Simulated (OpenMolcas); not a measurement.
**Run report: Rh³⁺ complex, multiconfigurational calculation**

System: Rh³⁺ with 4 ligands (O; tetrahedron, 2.02 Å), neutralised by 4 outer point charges of +1.2 e, whose field is part of the energies.
Method: state-averaged SS-CASPT2, IPEA shift 0.25, imaginary shift 0.1 hartree, closed shells 4s 4p of the metal and the valence shells of the ligands correlated, active space 6 electrons in the shell 4d, basis ANO-RCC-VTZP on the metal and ANO-RCC-VDZP on the ligands, DKH2 scalar Hamiltonian, spin-orbit coupling by RASSI with atomic mean-field integrals (OpenMolcas).

**Input file**
```
&GATEWAY
Coord
5

Rh 0.0 0.0 0.0
O 1.166248 1.166248 1.166248
O 1.166248 -1.166248 -1.166248
O -1.166248 1.166248 -1.166248
O -1.166248 -1.166248 1.166248
Basis=Rh.ANO-RCC-VTZP,O.ANO-RCC-VDZP
Group=NoSym
NoMove
AngMom=0.0 0.0 0.0
AMFI
RICD
XField
4 Angstrom 0
3.013769 3.013769 3.013769 1.250000
3.013769 -3.013769 -3.013769 1.250000
-3.013769 3.013769 -3.013769 1.250000
-3.013769 -3.013769 3.013769 1.250000
&SEWARD
&RASSCF
FileOrb=start.orb
Symmetry=1
Spin=5
nActEl=6 0 0
Inactive=38
Ras2=5
CIRoot=5 5 1
SDav=5
CIMx=300
Iter=150 100
PrWF=0.3
OrbListing=Nothing
MaxOrb=0
LevShft=1.0
>>> COPY $Project.JobIph JOB001
&RASSCF
FileOrb=start.orb
Symmetry=1
Spin=3
nActEl=6 0 0
Inactive=38
Ras2=5
CIRoot=45 45 1
SDav=45
CIMx=300
Iter=150 100
PrWF=0.3
OrbListing=Nothing
MaxOrb=0
LevShft=1.0
>>> COPY $Project.JobIph JOB002
&RASSCF
FileOrb=start.orb
Symmetry=1
Spin=1
nActEl=6 0 0
Inactive=38
Ras2=5
CIRoot=50 50 1
SDav=50
CIMx=300
Iter=150 100
PrWF=0.3
OrbListing=Nothing
MaxOrb=0
LevShft=1.0
>>> COPY $Project.JobIph JOB003
&RASSI
NrOfJobIphs=3 5 45 50
1 2 3 4 5
1 2 3 4 5 6 7 8 9 10 11 12 13 14 15 16 17 18 19 20 21 22 23 24 25 26 27
28 29 30 31 32 33 34 35 36 37 38 39 40 41 42 43 44 45
1 2 3 4 5 6 7 8 9 10 11 12 13 14 15 16 17 18 19 20 21 22 23 24 25 26 27
28 29 30 31 32 33 34 35 36 37 38 39 40 41 42 43 44 45 46 47 48 49 50
IphNames
JOB001
JOB002
JOB003
EJob
SpinOrbit
DIPRint=1.0
SOCoupling=1000.0
Subsets=2
Property=9
'ANGMOM' 1 'ANGMOM' 2 'ANGMOM' 3 'MLTPL  1' 1 'MLTPL  1' 2 'MLTPL  1' 3
'AMFI' 1 'AMFI' 2 'AMFI' 3
SOProperty=3
'ANGMOM' 1 'ANGMOM' 2 'ANGMOM' 3
>>> COPY JOB001 $Project.JobIph
&CASPT2
Multistate=5 1 2 3 4 5
NoMult
Frozen=18
IPEA=0.25
Imaginary=0.1
MaxIter=60
WThr=0.0 0.3 0.05
PrWF=0.5
NoMix
>>> COPY JOB002 $Project.JobIph
&CASPT2
Multistate=45 1 2 3 4 5 6 7 8 9 10 11 12 13 14 15 16 17 18 19 20 21 22
23 24 25 26 27 28 29 30 31 32 33 34 35 36 37 38 39 40 41 42 43 44 45
NoMult
Frozen=18
IPEA=0.25
Imaginary=0.1
MaxIter=60
WThr=0.0 0.3 0.05
PrWF=0.5
NoMix
>>> COPY JOB003 $Project.JobIph
&CASPT2
Multistate=50 1 2 3 4 5 6 7 8 9 10 11 12 13 14 15 16 17 18 19 20 21 22
23 24 25 26 27 28 29 30 31 32 33 34 35 36 37 38 39 40 41 42 43 44 45 46
47 48 49 50
NoMult
Frozen=18
IPEA=0.25
Imaginary=0.1
MaxIter=60
WThr=0.0 0.3 0.05
PrWF=0.5
NoMix
```

The file start.orb holds starting orbitals from an earlier step. A driver script formed the levels outside the program, from RASSI's spin-orbit matrix and the CASPT2 energies (for multi-state variants, the effective Hamiltonian), averaged over the components of each term or state. The log and the time are those of the CASPT2 step.

Hardware: 1 thread of Arm Neoverse V1, 24 GiB of memory available, shared host.

Launched with:
```bash
OMP_NUM_THREADS=1 MOLCAS_MEM=2457 MOLCAS_PROJECT=a pymolcas a.inp > a.log  # once for each step of the input, in one work folder
```

**Output (extracts)**
```
--- CASPT2 ---
Orbital specifications:
      -----------------------

      Symmetry species                           1
                                                 a
      Frozen orbitals                           18
      Inactive orbitals                         20
      Active orbitals                            5
      Secondary orbitals                        81
      Deleted orbitals                           0
      Number of basis functions                124
Type of calculation                        SS-CASPT2
      Fock operator                              state-specific
      IPEA shift                                 0.25
      Real shift                                 0.00
      Imaginary shift                            0.10
      The input orbitals will be transformed to quasi-canonical
Reference energy:       -5081.0247526876
      E2 (Non-variational):      -1.5134205953
      Shift correction:          -0.0021393933
      E2 (Variational):          -1.5155599886
      Total energy:           -5082.5403126762
      Residual norm:              0.0000005869
      Reference weight:           0.67635
      Contributions to the CASPT2 correlation energy
      Active & Virtual Only:         -0.0955494484
      One Inactive Excited:          -0.3466258694
      Two Inactive Excited:          -1.0712452775
Reference energy:       -5081.0247526876
      E2 (Non-variational):      -1.5134100036
      Shift correction:          -0.0021392583
      E2 (Variational):          -1.5155492619
      Total energy:           -5082.5403019496
      Residual norm:              0.0000004643
      Reference weight:           0.67635
      Contributions to the CASPT2 correlation energy
      Active & Virtual Only:         -0.0955374717
      One Inactive Excited:          -0.3466275625
      Two Inactive Excited:          -1.0712449693
::    CASPT2 Root  1     Total energy:  -5082.54031268
::    CASPT2 Root  2     Total energy:  -5082.54030195
::    CASPT2 Root  3     Total energy:  -5082.50429847
::    CASPT2 Root  4     Total energy:  -5082.50435905
::    CASPT2 Root  5     Total energy:  -5082.50425054
--- CASPT2 ---
Orbital specifications:
      -----------------------

      Symmetry species                           1
                                                 a
      Frozen orbitals                           18
      Inactive orbitals                         20
      Active orbitals                            5
      Secondary orbitals                        81
      Deleted orbitals                           0
      Number of basis functions                124
Type of calculation                        SS-CASPT2
      Fock operator                              state-specific
      IPEA shift                                 0.25
      Real shift                                 0.00
      Imaginary shift                            0.10
      The input orbitals will be transformed to quasi-canonical
Reference energy:       -5080.9832117111
      E2 (Non-variational):      -1.5436634525
      Shift correction:          -0.0022523680
      E2 (Variational):          -1.5459158205
      Total energy:           -5082.5291275316
      Residual norm:              0.0000002295
      Reference weight:           0.67056
      Contributions to the CASPT2 correlation energy
      Active & Virtual Only:         -0.0953588052
      One Inactive Excited:          -0.3657827100
      Two Inactive Excited:          -1.0825219372
Reference energy:       -5080.9832117110
      E2 (Non-variational):      -1.5437832660
      Shift correction:          -0.0022538958
      E2 (Variational):          -1.5460371618
      Total energy:           -5082.5292488728
      Residual norm:              0.0000002570
      Reference weight:           0.67051
      Contributions to the CASPT2 correlation energy
      Active & Virtual Only:         -0.0953829513
      One Inactive Excited:          -0.3658588846
      Two Inactive Excited:          -1.0825414302
::    CASPT2 Root  1     Total energy:  -5082.52912753
::    CASPT2 Root  2     Total energy:  -5082.52924887
::    CASPT2 Root  3     Total energy:  -5082.52928344
::    CASPT2 Root  4     Total energy:  -5082.50879860
::    CASPT2 Root  5     Total energy:  -5082.51016004
::    CASPT2 Root  6     Total energy:  -5082.50893122
::    CASPT2 Root  7     Total energy:  -5082.50601536
::    CASPT2 Root  8     Total energy:  -5082.50595943
::    CASPT2 Root  9     Total energy:  -5082.50640629
::    CASPT2 Root 10     Total energy:  -5082.50704287
::    CASPT2 Root 11     Total energy:  -5082.50683628
::    CASPT2 Root 12     Total energy:  -5082.49900654
::    CASPT2 Root 13     Total energy:  -5082.50071940
::    CASPT2 Root 14     Total energy:  -5082.48787556
::    CASPT2 Root 15     Total energy:  -5082.48795830
::    CASPT2 Root 16     Total energy:  -5082.47786451
::    CASPT2 Root 17     Total energy:  -5082.47693430
::    CASPT2 Root 18     Total energy:  -5082.47721266
::    CASPT2 Root 19     Total energy:  -5082.46894071
::    CASPT2 Root 20     Total energy:  -5082.46851794
::    CASPT2 Root 21     Total energy:  -5082.46856543
::    CASPT2 Root 22     Total energy:  -5082.46024313
::    CASPT2 Root 23     Total energy:  -5082.45864762
::    CASPT2 Root 24     Total energy:  -5082.46025598
::    CASPT2 Root 25     Total energy:  -5082.46690039
::    CASPT2 Root 26     Total energy:  -5082.46702263
::    CASPT2 Root 27     Total energy:  -5082.46213467
::    CASPT2 Root 28     Total energy:  -5082.46185524
::    CASPT2 Root 29     Total energy:  -5082.46164527
::    CASPT2 Root 30     Total energy:  -5082.45039449
--- CASPT2 ---
Orbital specifications:
      -----------------------

      Symmetry species                           1
                                                 a
      Frozen orbitals                           18
      Inactive orbitals                         20
      Active orbitals                            5
      Secondary orbitals                        81
      Deleted orbitals                           0
      Number of basis functions                124
Type of calculation                        SS-CASPT2
      Fock operator                              state-specific
      IPEA shift                                 0.25
      Real shift                                 0.00
      Imaginary shift                            0.10
      The input orbitals will be transformed to quasi-canonical
Reference energy:       -5080.9496498918
      E2 (Non-variational):      -1.5636682547
      Shift correction:          -0.0024338110
      E2 (Variational):          -1.5661020656
      Total energy:           -5082.5157519574
      Residual norm:              0.0000002380
      Reference weight:           0.66314
      Contributions to the CASPT2 correlation energy
      Active & Virtual Only:         -0.0933676421
      One Inactive Excited:          -0.3819719267
      Two Inactive Excited:          -1.0883286860
Reference energy:       -5080.9496498916
      E2 (Non-variational):      -1.5629615828
      Shift correction:          -0.0024129576
      E2 (Variational):          -1.5653745404
      Total energy:           -5082.5150244320
      Residual norm:              0.0000004662
      Reference weight:           0.66375
      Contributions to the CASPT2 correlation energy
      Active & Virtual Only:         -0.0933560483
      One Inactive Excited:          -0.3816301202
      Two Inactive Excited:          -1.0879754144
::    CASPT2 Root  1     Total energy:  -5082.51575196
::    CASPT2 Root  2     Total energy:  -5082.51502443
::    CASPT2 Root  3     Total energy:  -5082.51361952
::    CASPT2 Root  4     Total energy:  -5082.51360391
::    CASPT2 Root  5     Total energy:  -5082.51368309
::    CASPT2 Root  6     Total energy:  -5082.50132610
::    CASPT2 Root  7     Total energy:  -5082.49597133
::    CASPT2 Root  8     Total energy:  -5082.49594933
::    CASPT2 Root  9     Total energy:  -5082.49617507
::    CASPT2 Root 10     Total energy:  -5082.49355933
::    CASPT2 Root 11     Total energy:  -5082.48944425
::    CASPT2 Root 12     Total energy:  -5082.48834765
::    CASPT2 Root 13     Total energy:  -5082.48967375
::    CASPT2 Root 14     Total energy:  -5082.48448614
::    CASPT2 Root 15     Total energy:  -5082.48557845
::    CASPT2 Root 16     Total energy:  -5082.45609558
::    CASPT2 Root 17     Total energy:  -5082.45609124
::    CASPT2 Root 18     Total energy:  -5082.45638594
::    CASPT2 Root 19     Total energy:  -5082.45164434
::    CASPT2 Root 20     Total energy:  -5082.45212025
::    CASPT2 Root 21     Total energy:  -5082.45292275
::    CASPT2 Root 22     Total energy:  -5082.45327233
::    CASPT2 Root 23     Total energy:  -5082.45261484
::    CASPT2 Root 24     Total energy:  -5082.45336391
::    CASPT2 Root 25     Total energy:  -5082.45337850
::    CASPT2 Root 26     Total energy:  -5082.45296592
::    CASPT2 Root 27     Total energy:  -5082.45338054
::    CASPT2 Root 28     Total energy:  -5082.45068474
::    CASPT2 Root 29     Total energy:  -5082.43562199
::    CASPT2 Root 30     Total energy:  -5082.42694092
```

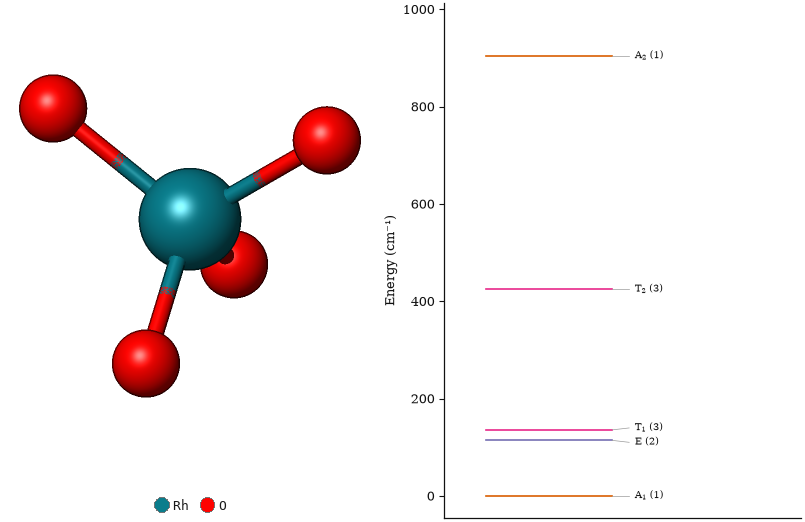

Fig. 1: Rh³⁺ (4d⁶) with 4 ligands, O²⁻, at 2.02 Å (arrangement: tetrahedron, Td), neutralised by outer point charges of +1.2 e, and its levels. Labels give the representation in O, Td, D4 or D3 as the site allows (double group for half-integer spin) where it could be assigned and, in brackets, the degeneracy; spin-free states, where drawn, share the zero of the spin-orbit levels. The ground level is A₁, non-degenerate, 83 % from states of spin multiplicity 5. The next level lies at 114 cm⁻¹ (E).

**Results in brief**

```
                                 quantity                                                     value
                                  outcome  converged; degenerate states are split by up to 468 cm⁻¹
      energy of the lowest spin-free term                                       −5082.54031 hartree
    energy of the lowest spin-orbit level                                       −5082.54532 hartree
                CASPT2 correlation energy                                           −1.5156 hartree
largest spread among components of a term                                                467.7 cm⁻¹
                  lowest reference weight                                                     0.628
                                wall time                                                    11 min
                              peak memory                                                   0.4 GiB
```

**Remarks**

The components of ³T1, which symmetry makes degenerate, are split by 468 cm⁻¹ in CASPT2, and those of 23 more by over 50 cm⁻¹. This is an artefact; the levels of such states rest on averages and are uncertain by about as much. Limits: bare point charges leave oxide and sulfide ligands too diffuse, field too small; distances are set from ionic radii, not optimised.
